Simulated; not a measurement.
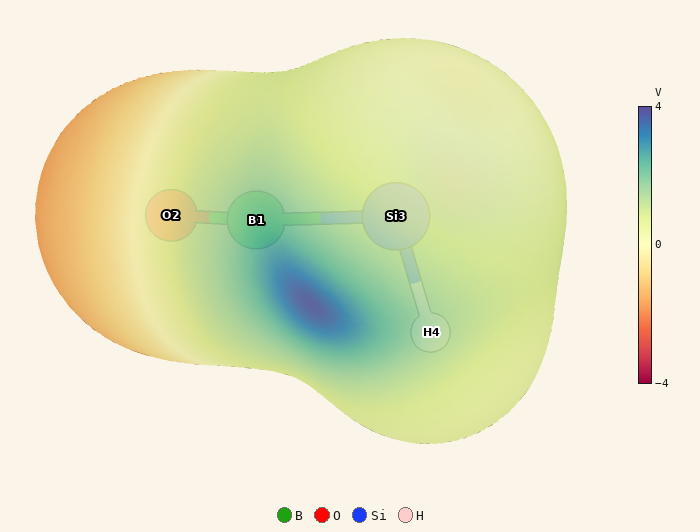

The picture shows: BHOSi (SMILES O=B[SiH]). The electrostatic potential painted on the density surface at 0.002 e/bohr³, seen at a tilt; red is negative and blue positive.

Geometry: PBE0-D3(BJ)/pcseg-1.

The calculation used isolated molecule in a Gaussian basis; Kohn-Sham density functional theory, functional PBE0.

```tsv
atom	x (Å)	y (Å)	z (Å)
B	0.6218	0.5366	-0.1617
O	1.3342	1.2795	-0.7924
Si	-0.5557	-0.6261	1.0206
H	-0.8182	-1.5553	-0.1614
```

Which sites attract a positive test charge, and which a negative one?

A positive charge is drawn to the negative regions and a negative charge to the positive ones. The most negative region (about −1.8 V, or −42 kcal/mol for a unit charge) lies over O2, the most positive (about +3.7 V, or +85 kcal/mol for a unit charge) over Si3. O2 is a likely acceptor of a hydrogen bond.

Time and hardware: the run behind this (4 atoms in its input) took 6.9 s on one thread of AMD EPYC (Zen 3). The host was shared, so the time is rough. The program was a development build.
